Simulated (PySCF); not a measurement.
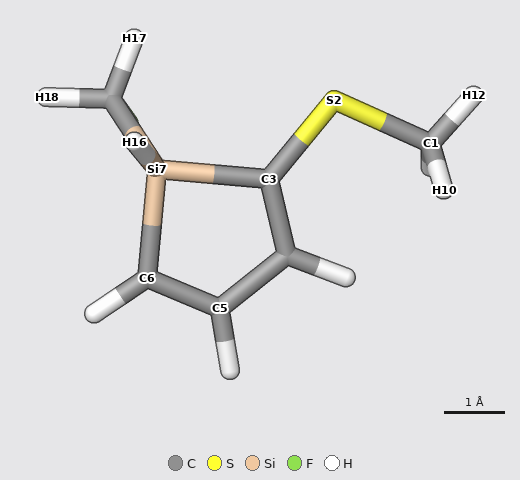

*The structure as given in the input (stick view, seen on its broad side; atoms are numbered from 1 in the order of the input).*

Bond lengths as drawn: C–C 1.34 to 1.45 Å, C–F 1.38 Å, C–H 1.08 to 1.09 Å, C–S 1.74 to 1.82 Å, C–Si 1.88 to 1.92 Å and H–Si 1.46 Å.

# Run report: C₆H₉FSSi, NMR shielding calculation

- system: C₆H₉FSSi
- method: GIAO CAM-B3LYP/pcSseg-1 NMR shielding, non-relativistic, IEF-PCM benzene (PySCF 2.14.0)

The geometry comes from this level: GFN2-xTB. Figures and captions count atoms from 1; the log counts them from 0 in places.

## Input file
```
{"job": {"xc": "CAM-B3LYP", "basis": "pcSseg-1", "solvent": "benzene", "kind": "nmr", "pop": false}, "charge": 0, "multiplicity": 1}
C      2.992528    -0.809414     0.806044
S      2.010333     0.658961     0.373827
C      0.376223     0.075023     0.391528
C     -0.050816    -1.165354     0.693770
C     -1.483908    -1.360384     0.626288
C     -2.239932    -0.305504     0.276884
Si    -1.123512     1.172730    -0.025629
C     -1.062539     1.800088    -1.839037
F     -0.975062     0.745669    -2.722261
H      2.718152    -1.151297     1.799614
H      2.827161    -1.586537     0.065794
H      4.030952    -0.494394     0.792260
H      0.585631    -1.992911     0.966314
H     -1.888821    -2.336832     0.852393
H     -3.311785    -0.365169     0.204083
H     -1.259341     2.332798     0.857797
H     -0.191172     2.432443    -2.023206
H     -1.962852     2.356401    -2.108117
```

The first line tells a small driver script what to run in PySCF; the rest is the geometry in Å.

Launch command:
```bash
OMP_NUM_THREADS=1 python <driver script> task.json out
```

## What the program printed
```
coarse grid: 16432 points
cycle   1  E = -1021.1921312893  dE =  1.331e+00  |g| = 5.691e-01  |ddm| = 3.990e+00
cycle   2  E = -1021.1943629437  dE = -2.232e-03  |g| = 6.459e-01  |ddm| = 9.126e-01
cycle   3  E = -1021.2615849943  dE = -6.722e-02  |g| = 5.818e-02  |ddm| = 4.272e-01
cycle   4  E = -1021.2622468579  dE = -6.619e-04  |g| = 2.548e-02  |ddm| = 8.212e-02
cycle   5  E = -1021.2623940258  dE = -1.472e-04  |g| = 7.300e-03  |ddm| = 3.148e-02
cycle   6  E = -1021.2624094124  dE = -1.539e-05  |g| = 2.877e-03  |ddm| = 1.075e-02
cycle   7  E = -1021.2624120629  dE = -2.651e-06  |g| = 7.779e-04  |ddm| = 3.684e-03
final grid: 150872 points
cycle   8  E = -1021.3366837168  dE = -3.130e-05  |g| = 5.387e-03  |ddm| = 2.110e-02
cycle   9  E = -1021.3366834468  dE =  2.700e-07  |g| = 5.862e-03  |ddm| = 7.814e-03
cycle  10  E = -1021.3366897849  dE = -6.338e-06  |g| = 5.800e-04  |ddm| = 3.791e-03
cycle  11  E = -1021.3366898464  dE = -6.151e-08  |g| = 1.701e-04  |ddm| = 6.164e-04
cycle  12  E = -1021.3366898557  dE = -9.279e-09  |g| = 7.745e-05  |ddm| = 2.703e-04
cycle  13  E = -1021.3366898576  dE = -1.883e-09  |g| = 2.082e-05  |ddm| = 9.790e-05
cycle  14  E = -1021.3366898579  dE = -3.122e-10  |g| = 1.298e-05  |ddm| = 5.598e-05
```

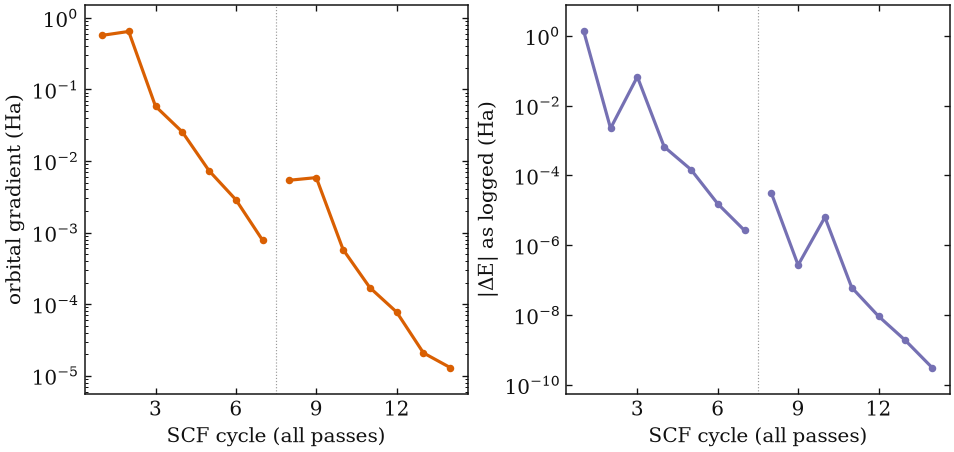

*Convergence of the self-consistent field: orbital gradient and size of the energy change against the SCF cycle. The dotted line marks the change from a coarse to the final integration grid.*

The first 7 cycles use a coarse grid, the final grid takes over at cycle 8, and the field converges after 14 cycles in all.

```
converged SCF energy = -1021.3366898579

GIAO shielding tensors (ppm)
atom      isotropic    diamagn.    paramagn.     s11        s22        s33       span
  0 C      164.989     251.572     -86.582    154.719    158.338    181.912     27.193
  1 S      469.339    1058.329    -588.990    290.886    454.925    662.207    371.321
  2 C       24.549     265.605    -241.056    -73.820     -1.082    148.548    222.367
  3 C       45.397     254.066    -208.670    -59.512     50.844    144.858    204.370
  4 C       21.242     253.952    -232.710   -107.550     29.133    142.143    249.693
  5 C       59.431     261.619    -202.188    -49.073     61.152    166.213    215.286
  6 Si     360.924     881.365    -520.441    301.679    360.544    420.548    118.869
  7 C      105.443     246.402    -140.959     57.389     79.338    179.602    122.213
  8 F      489.885     475.366      14.519    443.701    493.063    532.891     89.189
  9 H       29.341      30.868      -1.528     24.800     26.972     36.250     11.450
 10 H       29.391      31.745      -2.354     24.839     27.195     36.140     11.302
 11 H       29.477      28.382       1.095     24.425     26.729     37.278     12.852
 12 H       25.536      34.992      -9.456     22.964     23.272     30.373      7.409
 13 H       24.517      30.595      -6.078     22.526     23.531     27.494      4.968
 14 H       26.013      30.066      -4.053     25.167     26.031     26.841      1.675
 15 H       27.206      29.036      -1.830     23.724     25.425     32.469      8.745
 16 H       26.502      29.115      -2.613     23.129     26.050     30.327      7.199
 17 H       26.512      26.839      -0.327     22.546     26.021     30.969      8.423
```

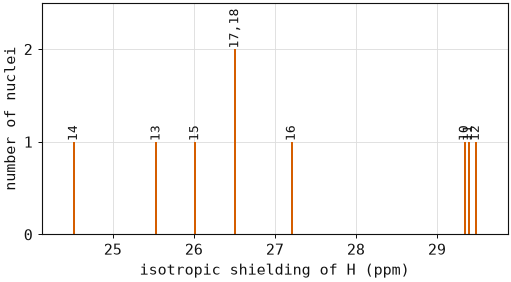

*Isotropic shieldings of the hydrogen nuclei in this fixed geometry, labelled by atom number; shielding grows to the right, so chemical shift grows to the left.*

The least shielded is H14 (24.5 ppm), the most shielded H12 (29.5 ppm).

## Key numbers

- outcome: converged
- total energy: −1021.336690 hartree
- HOMO: −6.96 eV
- LUMO: −0.40 eV
- dipole moment: 1.52 D
- isotropic shielding, C: 21.2 to 165.0 ppm
- isotropic shielding, S: 469.3 ppm
- isotropic shielding, Si: 360.9 ppm
- isotropic shielding, F: 489.9 ppm
- isotropic shielding, H: 24.5 to 29.5 ppm
- hardware: 1 CPU thread, shared host
- wall time: 50 s
- peak memory: 1.3 GiB

Hardware: one thread of Arm Neoverse V1. The machine was shared with other jobs.
